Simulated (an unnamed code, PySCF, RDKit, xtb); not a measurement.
# [GaSiNF2]+: a search for the lowest isomer, part 2 of 2

Given the formula [GaSiNF2]+ (charge +1, odd number of electrons) and nothing else, which arrangement of the atoms is the most stable in the gas at 298.15 K, and what are its properties?

xtb, the unnamed code and PySCF; isolated molecules. Earlier steps stand in the parts before.

**11. c164b at MP2/def2-TZVPP**

input.yaml

```yaml
crystal:
  periodic: [false, false, false]
  atoms:
    - {symbol: F, position_ang: [1.598211, -2.376540, -3.390923]}
    - {symbol: F, position_ang: [3.023199, -3.359655, -1.424861]}
    - {symbol: Ga, position_ang: [4.474502, 1.278724, -1.901048]}
    - {symbol: "N", position_ang: [3.460108, -0.664629, -2.138989]}
    - {symbol: Si, position_ang: [2.703888, -2.114281, -2.315916]}
basis:
  gaussian: {orbitals: def2-TZVPP}
total_charge: 1
magnetization: {spin_polarized: true, initial_magnetization: 1}
correlation: {method: mp2, frozen_orbitals: {Ga: 9, Si: 5, "N": 1, F: 1}}
```

On the command line:

```bash
$ dft run input.yaml --threads 2 --pin off --max-ram 4350MiB --events-out events.jsonl --progress --plain --runs-dir runs
```

Output (excerpt; [...] marks lines left out):

```text
Warning: RAYON_NUM_THREADS=2 ignored (pool sized by the plan → 2); use --threads N
Functional definition: HF
  name "HF"
[...]
1184 factors; integrals over basis functions are off by at most 1.1e-3 eV
[...]
mean field -67089.45974799 eV, -2465.4921708695 hartree, gradient 1.8e-6 eV, S^2 0.768414; 12 other end points of the search recorded, 0 dependent functions left out
17 core orbitals not correlated: weight in the atoms' cores, before any rotation towards them, 1.000 or more for the frozen orbitals, at most 0.000 for the correlated occupied ones
reference -67089.45974799 eV, -2465.4921708695 hartree; 18, 17 occupied and 148, 149 virtual orbitals, 1184 factors
second order -25.46307747 eV of doubles, -0.00000000 eV of singles
Total energy: -67114.92282546 eV, -2466.4279217071 hartree
```

Wall time 25 s (2 threads of Intel Xeon 6975P-C (Granite Rapids), shared host); peak memory 0.64 GiB.

**12. c778ar at CCSD(T)/def2-SVP**

input.yaml

```yaml
basis:
  gaussian:
    orbitals: def2-SVP
crystal:
  periodic: [false, false, false]
  atoms:
    - {symbol: F, position_ang: [-4.317009, -2.933463, 0.579488]}
    - {symbol: F, position_ang: [0.506297, 0.826314, 0.883579]}
    - {symbol: Ga, position_ang: [-0.825252, -0.188719, 0.653929]}
    - {symbol: "N", position_ang: [-2.190784, -1.202224, 0.243626]}
    - {symbol: Si, position_ang: [-3.141891, -2.109851, 1.242101]}
total_charge: 1
magnetization:
  spin_polarized: true
  initial_magnetization: 1
correlation:
  method: ccsd_t
  frozen_orbitals: {Ga: 9, Si: 5, "N": 1, F: 1}
scf:
  omitted_lower_state_checks: [cluster_reference]
```

On the command line:

```bash
$ dft run input.yaml --threads 2 --pin off --max-ram 4350MiB --events-out events.jsonl --progress --plain --runs-dir runs
```

Output (excerpt; [...] marks lines left out):

```text
Warning: RAYON_NUM_THREADS=2 ignored (pool sized by the plan → 2); use --threads N
[... 2 set-up lines as earlier in the session ...]
[...]
879 factors; integrals over basis functions are off by at most 8.8e-4 eV
[...]
mean field -67068.84923968 eV, -2464.7347486594 hartree, gradient 2.5e-6 eV, S^2 0.779871; 3 other end points of the search recorded, 0 dependent functions left out
17 core orbitals not correlated: weight in the atoms' cores, before any rotation towards them, 1.000 or more for the frozen orbitals, at most 0.000 for the correlated occupied ones
reference -67068.84923968 eV, -2464.7347486594 hartree; 18, 17 occupied and 57, 58 virtual orbitals, 879 factors
second order -21.71530530 eV of doubles, -0.00000000 eV of singles
cycle   1  -20.66326527 eV  change     1.1e0 eV  update   1.5e-1
[...]
cycle  12  -21.54149140 eV  change   -2.1e-5 eV  update   2.8e-5
perturbative correction -0.67712707 eV, -0.0248839610 hartree
Total energy: -67091.06785815 eV, -2465.5512678280 hartree
Checks for a lower state left out: cluster_reference
```

Wall time 12 s (2 threads of Intel Xeon 6975P-C (Granite Rapids), shared host); peak memory 0.65 GiB.

**13. Putting it together**

Energies in kcal/mol from c164b; G adds the thermal terms to the CCSD(T)/def2-SVP + MP2/def2-TZVPP - MP2/def2-SVP energy. The columns left of the relaxed level are at the tight-binding geometries, except for labels with r, relaxed at the screening level.

```csv
label,SMILES,spin,r2SCAN-D4/def2-SVP,B3LYP/6-31G*,HF/def2-SVP,MP2/def2-SVP,CCSD(T)/def2-SVP + MP2/def2-TZVPP - MP2/def2-SVP,G,share at equilibrium,T1
c164b,F[Si+](F)[N][Ga],doublet,0.0,0.0,0.0,0.0,0.0,0.0,100.0 %,0.015
c778ar,F[Si]#[N+][Ga][F],doublet,15.9,32.0,37.6,9.6,22.7,22.8,< 0.1 %,0.021
```

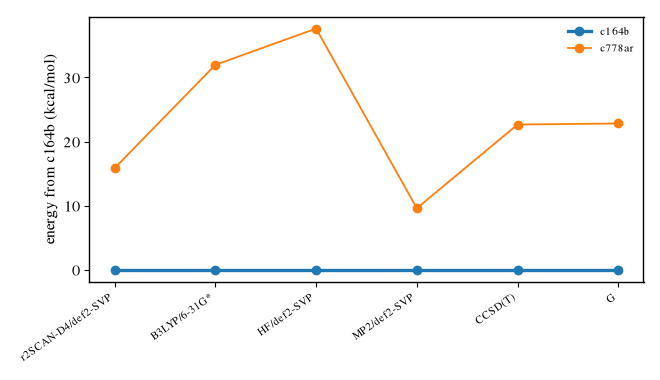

The finalists at each level, measured from c164b.

Lowest found: c164b, `F[Si+](F)[N][Ga]`, a doublet of point group C2v. Bond lengths: Ga3–N4 2.205 Å, F1–Si5 1.564 Å, F2–Si5 1.564 Å, N4–Si5 1.645 Å. Angles: Ga3–N4–Si5 180.0°, F1–Si5–F2 113.7°, F1–Si5–N4 123.1°, F2–Si5–N4 123.1°.

```xyz
5

F     1.5982   -2.3765   -3.3909
F     3.0232   -3.3597   -1.4249
Ga    4.4745    1.2787   -1.9010
N     3.4601   -0.6646   -2.1390
Si    2.7039   -2.1143   -2.3159
```

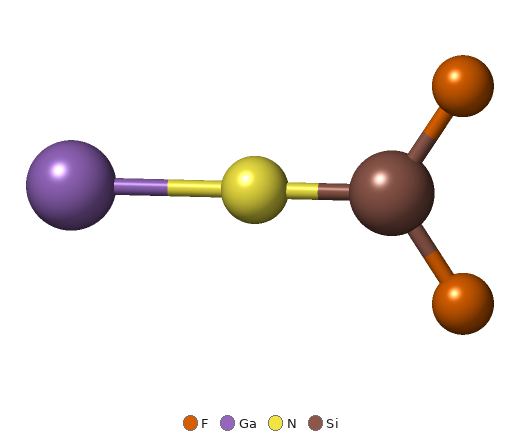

The lowest structure found, seen from a chosen angle (fluorine orange, gallium purple, nitrogen yellow, silicon brown).

**14. Density, orbitals and dipole (PBE0/def2-TZVPD)**

input.yaml

```yaml
crystal:
  periodic: [false, false, false]
  atoms:
    - {symbol: F, position_ang: [1.598211, -2.376540, -3.390923]}
    - {symbol: F, position_ang: [3.023199, -3.359655, -1.424861]}
    - {symbol: Ga, position_ang: [4.474502, 1.278724, -1.901048]}
    - {symbol: "N", position_ang: [3.460108, -0.664629, -2.138989]}
    - {symbol: Si, position_ang: [2.703888, -2.114281, -2.315916]}
basis:
  gaussian:
    orbitals: def2-TZVPD
total_charge: 1
magnetization:
  spin_polarized: true
  initial_magnetization: 1
hamiltonian:
  xc: {name: PBE0}
output: {forces: true, orbitals: {seedname: orbitals}}
```

On the command line:

```bash
$ dft run input.yaml --threads 2 --pin off --max-ram 4350MiB --events-out events.jsonl --progress --plain --runs-dir runs
```

Output (excerpt; [...] marks lines left out):

```text
Warning: RAYON_NUM_THREADS=2 ignored (pool sized by the plan → 2); use --threads N
Functional definition: PBE0
  name "PBE0"
[...]
1293 factors; their error is unknown
[...]
mean field -67159.89597161 eV, -2468.0806543443 hartree, gradient 9.1e-6 eV, S^2 0.755895; 4 other end points of the search recorded, 0 dependent functions left out
[...]
reference -67159.89601151 eV, -2468.0806558104 hartree; 35, 34 occupied and 179, 180 virtual orbitals, 1293 factors
Total energy: -67159.89601151 eV, -2468.0806558104 hartree
Atom 0 at     1.598211    -2.376540    -3.390923 Å, force     0.667728     0.137757     0.658307 eV/Å
Atom 1 at     3.023199    -3.359655    -1.424861 Å, force    -0.208666     0.741668    -0.550538 eV/Å
Atom 2 at     4.474502     1.278724    -1.901048 Å, force    -0.073565    -0.140915    -0.017267 eV/Å
Atom 3 at     3.460108    -0.664629    -2.138989 Å, force    -0.129024    -0.247148    -0.030216 eV/Å
Atom 4 at     2.703888    -2.114281    -2.315916 Å, force    -0.256473    -0.491362    -0.060286 eV/Å
Dipole moment:     0.177079     0.339419     0.041478 e Å
```

Wall time 16 s (2 threads of Intel Xeon 6975P-C (Granite Rapids), shared host); peak memory 1.2 GiB.

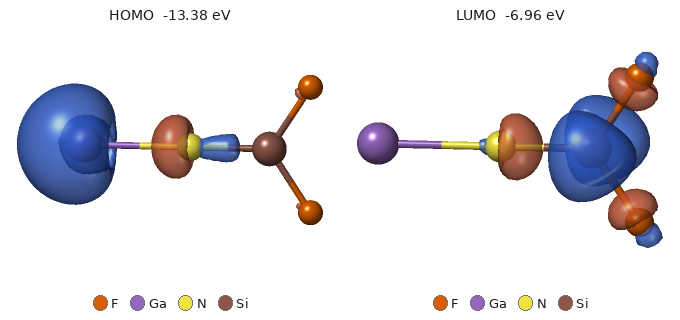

Frontier orbitals of this run (spin up), surfaces at ±0.2 Å^-3/2.

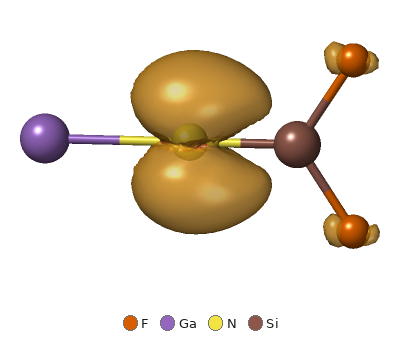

Spin density, surfaces at ±0.03 e/Å³.

**15. Frequencies after a tight-binding relaxation (GFN2-xTB)**

start.xyz

```xyz
5
c164b
F      1.598211    -2.376540    -3.390923
F      3.023199    -3.359655    -1.424861
Ga     4.474502     1.278724    -1.901048
N      3.460108    -0.664629    -2.138989
Si     2.703888    -2.114281    -2.315916
```

On the command line:

```bash
$ xtb start.xyz --gfn 2 --ohess tight --chrg 1 --uhf 1
```

Output (excerpt; [...] marks lines left out):

```text
* xtb version 6.7.1
[...]
          :  # basis functions                  32          :
[...]
          :  # electrons                        25          :
[...]
          :  Hamiltonian                  GFN2-xTB          :
[...]
          :  net charge                          1          :
          :  unpaired electrons                  1          :
[...]
   *** convergence criteria satisfied after 22 iterations ***
[...]
   *** GEOMETRY OPTIMIZATION CONVERGED AFTER 9 ITERATIONS ***
[...]
   *** convergence criteria satisfied after 4 iterations ***
[...]
         ::                     SUMMARY                     ::
         :::::::::::::::::::::::::::::::::::::::::::::::::::::
         :: total energy             -14.958212867479 Eh    ::
         :: gradient norm              0.000032610164 Eh/a0 ::
         :: HOMO-LUMO gap              5.447702742230 eV    ::
         ::.................................................::
         :: SCC energy               -15.024837605172 Eh    ::
         :: -> isotropic ES            0.132851359307 Eh    ::
         :: -> anisotropic ES         -0.001233713269 Eh    ::
         :: -> anisotropic XC         -0.010985997841 Eh    ::
         :: -> dispersion             -0.003124438632 Eh    ::
         :: repulsion energy           0.066624737692 Eh    ::
         :: add. restraining           0.000000000000 Eh    ::
         :: total charge               1.000000000000 e     ::
         :::::::::::::::::::::::::::::::::::::::::::::::::::::
[...]
        13        1.4270           -0.6273571             -17.0713 (HOMO)
        14                         -0.4271572             -11.6235 (LUMO)
[...]
     #   Z          covCN         q      C6AA      α(0)
     1   9 F        0.705    -0.099    10.258     3.782
     2   9 F        0.705    -0.099    10.258     3.782
     3  31 Ga       0.465     0.721   378.090    49.475
     4   7 N        1.286    -0.193    23.897     6.950
     5  14 Si       2.233     0.671   170.803    28.037
[...]
          | TOTAL ENERGY              -14.958212867467 Eh   |
          | TOTAL ENTHALPY            -14.941194873747 Eh   |
          | TOTAL FREE ENERGY         -14.981853069397 Eh   |
          | GRADIENT NORM               0.000032623808 Eh/α |
[...]
```

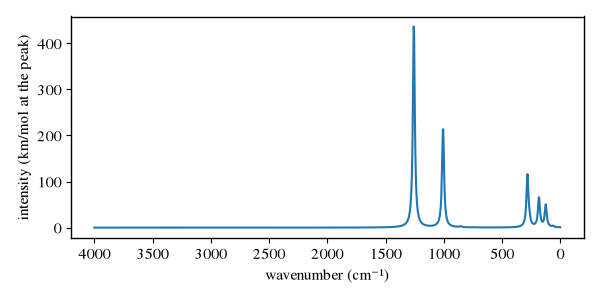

Harmonic infrared spectrum, unscaled, lines broadened by 10 cm⁻¹.

**16. Electronic excitations (TD-CAM-B3LYP/def2-SVPD)**

mol.xyz

```xyz
5
F2GaNSi
F      1.598211    -2.376540    -3.390923
F      3.023199    -3.359655    -1.424861
Ga     4.474502     1.278724    -1.901048
N      3.460108    -0.664629    -2.138989
Si     2.703888    -2.114281    -2.315916
```

job.py

```python
from pyscf import gto, dft, tdscf

mol = gto.M(
    atom='mol.xyz',
    charge=1,
    verbose=3,
    basis='def2-svpd',
    spin=1,
    max_memory=3100,
)

calc0 = dft.UKS(mol, xc='cam-b3lyp')
calc0 = calc0.density_fit(auxbasis='def2-universal-jkfit')
calc0.max_cycle = 100
calc0.grids.level = 2
calc0.kernel()
if not calc0.converged:
    calc0 = calc0.newton().run(calc0.mo_coeff, calc0.mo_occ)

e_tot = calc0.e_tot
print('E(%s) = %.9f' % ('CAM-B3LYP', e_tot))

td = tdscf.TDA(calc0)
td.nstates = 5
td.kernel()
td.analyze()
roots = td.e * 27.211386
osc = td.oscillator_strength()
print('state   eV      nm      f')
for i, (w, f) in enumerate(zip(roots, osc), 1):
    print('%3d %9.4f %8.1f %9.5f' % (i, w, 1239.842 / w, f))
```

On the command line:

```bash
$ OMP_NUM_THREADS=2 python job.py
```

Output:

```text
WARN: HOMO -0.302168523994781 >= LUMO -0.302168523994785

converged SCF energy = -2468.04723118063  <S^2> = 0.76612094  2S+1 = 2.0160565
E(CAM-B3LYP) = -2468.047231181
```

The run was cut off at its time limit.

**17. One electron fewer at the same geometry (PBE0/def2-TZVPD)**

Edit input.yaml of step 14 so:

```diff
@@ -9,10 +9,4 @@
 basis:
-  gaussian:
-    orbitals: def2-TZVPD
-total_charge: 1
-magnetization:
-  spin_polarized: true
-  initial_magnetization: 1
-hamiltonian:
-  xc: {name: PBE0}
-output: {forces: true, orbitals: {seedname: orbitals}}
+  gaussian: {orbitals: def2-TZVPD}
+total_charge: 2
+hamiltonian: {xc: {name: PBE0}}
```

On the command line:

```bash
$ dft run input.yaml --threads 2 --pin off --max-ram 4350MiB --events-out events.jsonl --progress --plain --runs-dir runs
```

Output:

```text
Warning: RAYON_NUM_THREADS=2 ignored (pool sized by the plan → 2); use --threads N
[... 2 set-up lines as earlier in the session ...]
  parameter a = 0.25
  parameter kappa = 0.804
  parameter beta = 0.06672455060314922
  exchange = (1 - a)*pbe_x(kappa = kappa, mu = beta*pi^2/3) + a*exact_x
  correlation = pbe_c(beta = beta)
1293 factors; their error is unknown
mean field evaluation 1: about -67097.9146 eV, gradient 1.5e2 eV
mean field evaluation 2: about -66783.8498 eV, gradient 3.1e2 eV
mean field evaluation 4: about -67136.0789 eV, gradient 4.8e1 eV
mean field evaluation 8: about -67142.3883 eV, gradient 8.6e0 eV
mean field evaluation 16: about -67142.6166 eV, gradient 6.7e-2 eV
mean field evaluation 32: about -67142.5448 eV, gradient 1.8e0 eV
mean field -67142.81065313 eV, -2467.4527804709 hartree, gradient 2.2e-5 eV, S^2 0.000000; 2 other end points of the search recorded, 0 dependent functions left out
reference -67142.81069079 eV, -2467.4527818549 hartree; 34, 34 occupied and 180, 180 virtual orbitals, 1293 factors
Total energy: -67142.81069079 eV, -2467.4527818549 hartree
```

Run time: 5.7 s. Hardware: 2 threads of Intel Xeon 6975P-C (Granite Rapids), shared host.

Difference from the parent: 17.09 eV. Only this spin of the product was run; a higher spin can lie lower.

**18. One electron more at the same geometry (PBE0/def2-TZVPD)**

Edit input.yaml of step 17 so:

```diff
@@ -10,3 +10,5 @@
   gaussian: {orbitals: def2-TZVPD}
-total_charge: 2
+total_charge: 0
+magnetization: {spin_polarized: false, initial_magnetization: 0}
 hamiltonian: {xc: {name: PBE0}}
+scf: {lower_state_search: off}
```

On the command line:

```bash
$ dft run input.yaml --threads 2 --pin off --max-ram 4350MiB --events-out events.jsonl --progress --plain --runs-dir runs
```

Output (excerpt; [...] marks lines left out):

```text
Warning: RAYON_NUM_THREADS=2 ignored (pool sized by the plan → 2); use --threads N
[... 2 set-up lines as earlier in the session ...]
[...]
1293 factors; their error is unknown
[...]
mean field -67167.93235604 eV, -2468.3759860248 hartree, gradient 3.3e-6 eV, S^2 0.000000; 0 other end points of the search recorded, 0 dependent functions left out
reference -67167.93239942 eV, -2468.3759876190 hartree; 35, 35 occupied and 179, 179 virtual orbitals, 1293 factors
Total energy: -67167.93239942 eV, -2468.3759876190 hartree
Checks for a lower state left out: stability, starts, cluster_reference, orbital_swaps, neighbouring_geometries, increment
```

Wall time 1.8 s (2 threads of Intel Xeon 6975P-C (Granite Rapids), shared host).

Parent less the species with the added electron: 8.04 eV.

**19. The quartet at the same geometry (PBE0/def2-TZVPD)**

input.yaml

```yaml
crystal:
  periodic: [false, false, false]
  atoms:
    - symbol: F
      position_ang: [1.598211, -2.376540, -3.390923]
    - symbol: F
      position_ang: [3.023199, -3.359655, -1.424861]
    - symbol: Ga
      position_ang: [4.474502, 1.278724, -1.901048]
    - symbol: N
      position_ang: [3.460108, -0.664629, -2.138989]
    - symbol: Si
      position_ang: [2.703888, -2.114281, -2.315916]
basis:
  gaussian:
    orbitals: def2-TZVPD
total_charge: 1
magnetization:
  spin_polarized: true
  initial_magnetization: 3
hamiltonian:
  xc: {name: PBE0}
```

On the command line:

```bash
$ dft run input.yaml --threads 2 --pin off --max-ram 4350MiB --events-out events.jsonl --progress --plain --runs-dir runs
```

Output (excerpt; [...] marks lines left out):

```text
Warning: RAYON_NUM_THREADS=2 ignored (pool sized by the plan → 2); use --threads N
[... 7 set-up lines as earlier in the session ...]
1293 factors; their error is unknown
mean field evaluation 1: about -67134.6447 eV, gradient 7.3e1 eV
mean field evaluation 2: about -66887.7667 eV, gradient 2.0e2 eV
mean field evaluation 4: about -67152.0396 eV, gradient 2.6e1 eV
mean field evaluation 8: about -67155.5031 eV, gradient 6.5e-1 eV
mean field evaluation 16: about -67155.7043 eV, gradient 2.5e-3 eV
mean field evaluation 32: about -67155.7051 eV, gradient 1.7e-2 eV
mean field evaluation 64: about -67155.6925 eV, gradient 9.0e-1 eV
mean field -67155.70575860 eV, -2467.9266668564 hartree, gradient 5.1e-6 eV, S^2 3.757873; 8 other end points of the search recorded, 0 dependent functions left out
reference -67155.70579973 eV, -2467.9266683679 hartree; 36, 33 occupied and 178, 181 virtual orbitals, 1293 factors
Total energy: -67155.70579973 eV, -2467.9266683679 hartree
```

Run time: 43 s. Hardware: 2 threads of Intel Xeon 6975P-C (Granite Rapids), shared host; peak memory 1.2 GiB.

It lies 4.19 eV above the doublet.

**20. Outcome**

This closing draws on all 2 parts.

```
                                                    quantity                                                                              value
                                      lowest structure found                                                     F[Si+](F)[N][Ga], doublet, C2v
                                               next finalist                              F[Si]#[N+][Ga][F], doublet, 22.8 kcal/mol higher in G
                   share at equilibrium, among the finalists                                                                            100.0 %
                                                      funnel  21 starts, 8 minima at GFN2-xTB, 5 screening runs, 1 rescued, 4 relaxed, 2 ranked
     harmonic wavenumbers, lowest and highest (B3LYP/6-31G*)                                                                   43 and 1141 cm⁻¹
                         rotational constants, same geometry                                                      0.2586, 0.02588, 0.02353 cm⁻¹
        HOMO energy (highest over α and β) (PBE0/def2-TZVPD)                                                                          -13.21 eV
         LUMO energy (lowest over α and β) (PBE0/def2-TZVPD)                                                                           -9.78 eV
vertical ionisation energy (to the singlet ion of charge +2)                                                                           17.09 eV
              vertical recombination energy (electron added)                                                                            8.04 eV
                               vertical quartet less doublet                                                                           +4.19 eV
```

The search ends on `F[Si+](F)[N][Ga]`. The margin of 22.8 kcal/mol over the next finalist is beyond the usual error of the last level; it says nothing of structures that weren't ranked. r2SCAN-D4/def2-SVP, B3LYP/6-31G*, HF/def2-SVP and MP2/def2-SVP already put its bonding pattern lowest among the structures in one piece. The search is not exhaustive (a finite list of starts, one conformer a finalist), so a lower isomer can't be ruled out.
